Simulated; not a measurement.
# FeB3Pt: a trial structure relaxed

Where does this trial cell of FeB3Pt go when cell and atoms are let free?

Program: an electronic-structure code. Level of theory: DFT PBE, scalar-relativistic, plane waves, PAW. These are calculated values, not measurements.

**1. The structure to begin with**

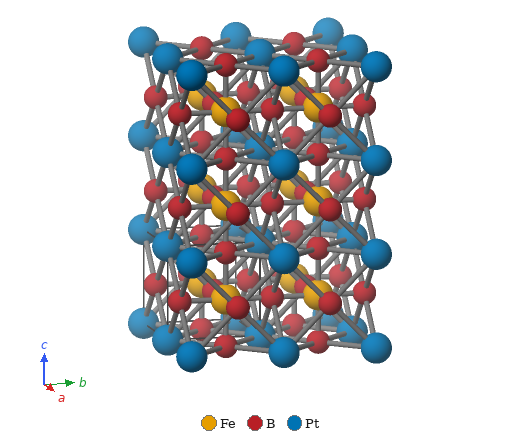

Start, viewed slightly off an axis; iron amber, boron red, platinum blue. 2×2×3 cells are drawn. Atoms on the faces are drawn again on the opposite ones.

Structure file:

```
CELL_PARAMETERS angstrom
3.50663 0.00000 0.00000
0.00000 3.50663 0.00000
0.00000 0.00000 3.50663
ATOMIC_POSITIONS crystal
Fe 0.50000 0.50000 0.50000
B 0.00000 0.50000 0.50000
B 0.50000 0.00000 0.50000
B 0.50000 0.50000 0.00000
Pt 0.00000 0.00000 0.00000
```

A structure generator made this guess: species swapped into a database cell of KMgH3 (Pm-3m, No. 221), with Pt on the K sites, Fe on the Mg sites and B on the H sites. Lengths come from tabulated atomic sizes and are only a guess.

**2. A first look at the guess**

File input.yaml:

```yaml
crystal:
  lattice:
    - [3.50663253, 0.0, 0.0]
    - [0.0, 3.50663253, 0.0]
    - [0.0, 0.0, 3.50663253]
  atoms:
    - { symbol: Fe, position: [0.5, 0.5, 0.5], spin: 4.0 }
    - { symbol: B, position: [0.0, 0.5, 0.5] }
    - { symbol: B, position: [0.5, 0.0, 0.5] }
    - { symbol: B, position: [0.5, 0.5, 0.0] }
    - { symbol: Pt, position: [0.0, 0.0, 0.0] }
basis:
  ecutwfc: 420
kpoints:
  mp_grid: { grid: [6, 6, 6] }
hamiltonian:
  xc: pbe
scf:
  occupations: { method: gaussian, width: 0.1 }
  lower_state_search: "off"
output:
  forces: true
  stress: true
  eigenvalues: true
  populations: true
magnetization:
  spin_polarized: true
```

The run is started by

```
dft run input.yaml --threads 1 --pin off --max-ram 2560MiB --backend cpu --events-out ev --progress --plain --runs-dir out
```

The log of the run, shortened:

```text
Warning: RAYON_NUM_THREADS=1 ignored (pool sized by the plan → 1); use --threads N
[...]
Pseudopotentials: kind: paw
Pseudopotential: Fe, paw, valence charge 16, recommended cutoff 420 eV (normal), Fe.paw
Pseudopotential: B, paw, valence charge 3, recommended cutoff 420 eV (normal), B.paw
Pseudopotential: Pt, paw, valence charge 18, recommended cutoff 420 eV (normal), Pt.paw
Functional definition: PBE
[...]
Crystal: 5 atoms, lattice volume = 43.119 Å³
Basis set: ecut = 420 eV, 847 PW (Γ), exchange–correlation on 48×48×48 points (8 copies of the dense FFT grid, shifted against one another)
Bands: 29, of which v1, the nominal top of the filled ones, is band 22 counted from 1 (21 counted from 0)
Symmetry: 48 space group operations
Space group: Pm-3m (ITA 221), of the structure as read, at distance tolerance 3.5e-5 Å
Magnetic group: BNS 221.92 (UNI 1594), of the structure as read, at distance tolerance 3.5e-5 Å
k-points: 20 of 216
[...]
Starting moments: Σ|m| = 4 μB on 1 of 5 sites
[...]
SCF iter   1: F=—  HF=-17470.470790 eV  |F-HF|=—  |Δ(HF+E_count)|=         —  Δρ=2.80e-1 (↑1.32e-1 ↓2.80e-1)  dr2=6.54e1  dr2_m=1.15e1  M=0.850 μB ∫|m|=0.996 μB  β_m=0.30  ethr=3.10e-3  ⟨swp⟩=5.7  Hψ=4568  notcnv=0
[...]
spin=Collinear: Kerker preconditioning applied to the charge; magnetization (m = ρ↑ − ρ↓) channel mixes plain (no charge-response kernel on spin).
[...]
WARN: the starting moments were not kept: the SCF closed with an absolute magnetisation of 1.4e-5 μB, where they sum to 4 μB in size (1 site). That is at most 0.1 of that sum. Measured as dr2_m measures the in/out step, that magnetisation stands 3.3e-11 eV from none, at or under the [...]
SCF converged after 20 iterations
Magnetization: 0.0000 μB (21.5000 up, 21.5000 down)
Absolute magnetization: 0.0000 μB (∫|ρ↑−ρ↓|, with the PAW one-centre terms)
Spin contamination: 0.0000 ħ² per cell (⟨S²⟩ above its minimum at these occupations)
Per-site moments (μB) at R_I (Å): [(1.9803214765245223e-7, 0.7232429593125), (1.352047321305323e-6, 0.7232429593125), (1.3520473214187402e-6, 0.7232429593125), (1.3520473211754103e-6, 0.7232429593125), (5.245377836093706e-6, 1.0228200019505902)]
Free energy (F): -17464.778722 eV
[...]
E sigma→0 (E₀):  -17464.768703 eV
Entropy (-TS):   -0.020038 eV (-4.008 meV/atom)
Fermi energy:    19.267124 eV
[...]
--- Forces (eV/Å), atoms counted from 1 ---
  atom   1  Fe     0.00000000    -0.00000000     0.00000000
  atom   2  B      0.00000000    -0.00000000    -0.00000000
  atom   3  B      0.00000000     0.00000000     0.00000000
  atom   4  B      0.00000000     0.00000000     0.00000000
  atom   5  Pt    -0.00000000     0.00000000    -0.00000000
[...]
--- Stress (GPa, compression-positive) ---
       61.163251       0.000000       0.000000
        0.000000      61.163251       0.000000
        0.000000       0.000000      61.163251
  P = ⅓ Tr σ = 61.1633 GPa (611.633 kbar)
--- Band table (eV; the first three rows and the last of 40) ---
[...]
--- Löwdin populations: 5 sites ---
  site symbol       q [e]    m [muB]
     0     Fe     15.8157     0.0000
     1      B      3.2788     0.0000
     2      B      3.2788     0.0000
     3      B      3.2788     0.0000
     4     Pt     17.2106     0.0000
  spilling = 0.003194 (of n_electrons = 43.000000)
```

It took 3.2 s on 1 thread of Intel Xeon 6975P-C (Granite Rapids), shared host; peak memory 0.36 GiB.

Site by site:

| atom | Löwdin electrons |
| --- | --- |
| Fe1 | 15.82 |
| B2 | 3.28 |
| B3 | 3.28 |
| B4 | 3.28 |
| Pt5 | 17.21 |

Read-out: pressure 61.2 GPa, largest force 0.00 eV/Å, gap on this mesh none (metal). A cheap, loose relaxation comes first.

(Part 1 of 2 ends here.)
